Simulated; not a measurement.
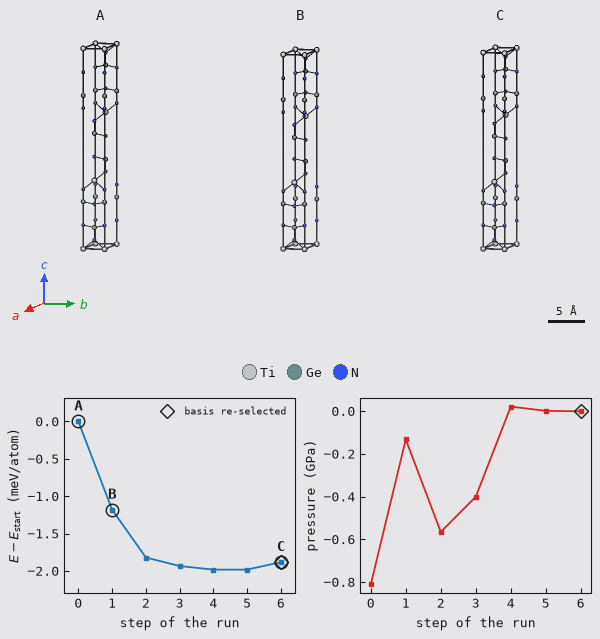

Frames of a relaxation of a crystal of TiGe2N4 (built on the MgIn2Se4-166 type type), marked on the history of the run. A ball-and-stick model of the conventional cell (3 times the calculation's cell), seen from a free direction. Lengths and directions refer to the drawn axes.

All numbers below come from DFT, r2SCAN+rVV10, plane waves, PAW. (plane-wave cutoff 500 eV; k-point mesh 8 × 8 × 8; occupations fermi dirac; smearing width 0.03 eV; no spin polarisation; cell and atoms relaxed; force threshold 0.01 eV/Å; at most 120 steps)

Q: Describe the path.

A: Over 5 accepted moves (6 points after the start) the energy falls by 1.9 meV per atom. The largest force component goes from 0.2 to 0.0022 eV/Å. Pressure: −0.81 GPa at the start and 0.00 GPa at the end. At 1 point the geometry stayed and the basis and grid were re-selected for the new cell (energy shift of 0.1 meV per atom at most each time). The largest moves relative to the cell, 0.057 Å, are those of Ge atoms. By element the largest moves are Ge 0.057 Å, N 0.047 Å. Ti stays in place. Cell: a = b 3.049 → 3.051 Å (+0.1 %), c 29.802 → 29.185 Å (−2.1 %). Volume −1.9 %. Among the contacts that change: Ge–N 1.859 → 1.854 Å. The space group stays R-3m (No. 166). Energy changes below include the shifts from bases selected anew. From step 0 to 1: N atoms move most (0.09 Å), volume −2.9 %, energy −1.2 meV per atom. From step 1 to 6: N atoms move most (0.05 Å), volume +1.0 %, energy −0.7 meV per atom.

```json
{"step": "0", "E − E(0), meV/atom": "0.00", "largest force component, eV/Å": "0.2040", "pressure, GPa": "-0.81", "volume, Å³/atom": "11.422", "note": ""}
{"step": "1", "E − E(0), meV/atom": "-1.18", "largest force component, eV/Å": "0.1928", "pressure, GPa": "-0.13", "volume, Å³/atom": "11.094", "note": ""}
{"step": "2", "E − E(0), meV/atom": "-1.82", "largest force component, eV/Å": "0.0420", "pressure, GPa": "-0.57", "volume, Å³/atom": "11.262", "note": ""}
{"step": "3", "E − E(0), meV/atom": "-1.93", "largest force component, eV/Å": "0.0298", "pressure, GPa": "-0.40", "volume, Å³/atom": "11.227", "note": ""}
{"step": "4", "E − E(0), meV/atom": "-1.98", "largest force component, eV/Å": "0.0074", "pressure, GPa": "0.02", "volume, Å³/atom": "11.205", "note": ""}
{"step": "5", "E − E(0), meV/atom": "-1.98", "largest force component, eV/Å": "0.0023", "pressure, GPa": "0.00", "volume, Å³/atom": "11.206", "note": ""}
{"step": "6", "E − E(0), meV/atom": "-1.88", "largest force component, eV/Å": "0.0022", "pressure, GPa": "0.00", "volume, Å³/atom": "11.206", "note": "same geometry, new basis"}
```

Cost: the r2SCAN+rVV10 relaxation behind this (7 atoms in its input) needed 52 s (wall time) on 4 threads of Arm Neoverse V2, with a peak memory of 0.82 GiB. The command was `dft run input.yaml --threads 4 --pin off --max-ram 4608MiB --backend cpu --events-out ev --progress --plain --runs-dir out`. The host was shared, so the time is rough. The program was a development build.
